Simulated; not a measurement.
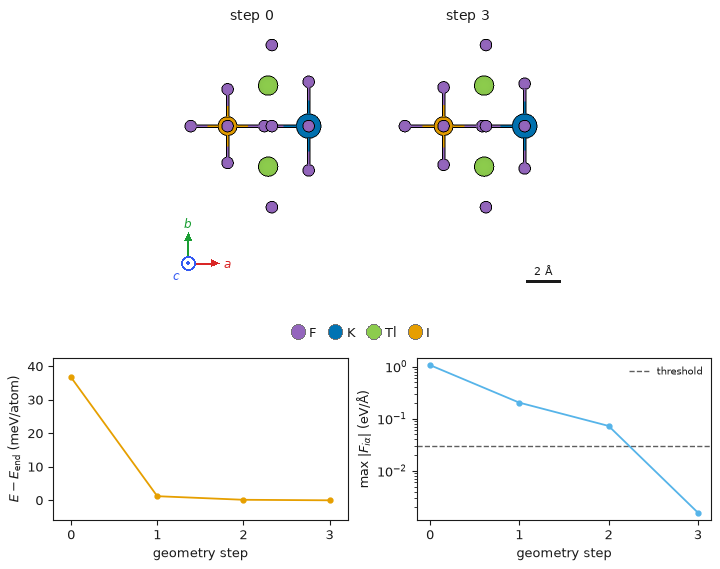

First and last geometry of a relaxation of a crystal of KTl$_{2}$IF$_{6}$ (a generated structure, set up in Fm-3m), with the history of the run. A ball-and-stick model of the atoms within 5.0 Å of the atom that moves most (axes of the conventional cell (4 times the calculation's cell)), seen along the c axis. Lengths and directions refer to the drawn axes.

The start is a swapped structure.

Computed with DFT, PAW plane waves, PBE.

The input:
```yaml
crystal:
  lattice:
    - [0.0, 4.775237, 4.775237]
    - [4.775237, 0.0, 4.775237]
    - [4.775237, 4.775237, 0.0]
  atoms:
    - { symbol: F, position: [0.773, 0.227, 0.227] }
    - { symbol: F, position: [0.227, 0.773, 0.227] }
    - { symbol: F, position: [0.227, 0.773, 0.773] }
    - { symbol: F, position: [0.773, 0.227, 0.773] }
    - { symbol: F, position: [0.227, 0.227, 0.773] }
    - { symbol: F, position: [0.773, 0.773, 0.227] }
    - { symbol: K, position: [0.5, 0.5, 0.5] }
    - { symbol: Tl, position: [0.25, 0.25, 0.25] }
    - { symbol: Tl, position: [0.75, 0.75, 0.75] }
    - { symbol: I, position: [0.0, 0.0, 0.0] }
  symmetry: { tolerance: 0.0003 }
kpoints:
  mp_grid: { grid: [6, 6, 6], shift: [0, 0, 0] }
magnetization:
  spin_polarized: false
scf:
  occupations: { method: methfessel_paxton, width: 0.2529 }
  lower_state_search: "off"
hamiltonian:
  pseudopotentials: { kind: paw }
  xc: pbe
basis:
  ecutwfc: 420
  fft_grid_basis: typed
relax:
  max_steps: 40
  f_tol: 0.03
output:
  forces: true
  stress: true
  eigenvalues: true
  bader: true
  populations: true
  elf: true
  write_potential: true
  volumetric_format: npy
  dos:
    e_range: [-12, 8]
    de: 0.05
    projected: { site_lists: { F: [F], I: [I], K: [K], Tl: [Tl] } }
checkpoint:
  read: saved_state
```

Run as
```bash
dft run input.yaml --threads 2 --pin off --max-ram 2560MiB --backend cpu --events-out ev --progress --plain --runs-dir out
```

### What do the curves and the structures tell?

It converged. The largest moves, 0.11 Å, are those of F1, F2, F3, F4, F5 and F6. F1 goes along +a. I and K and Tl stay in place. The cell stays as it was. Near-neighbour distances that change, for instance: F1–I10 2.168 → 2.279 Å, F1–K7 2.607 → 2.496 Å. The space group stays Fm-3m (No. 225). The energy falls by 36.7 meV per atom in 3 geometry steps. Largest force component: 1.1 eV/Å at the start, 0.0016 eV/Å at the end. The run took 36 s on 2 threads of Intel(R) Xeon(R) 6975P-C (Granite Rapids), with other jobs on the host, peak memory 0.66 GiB.
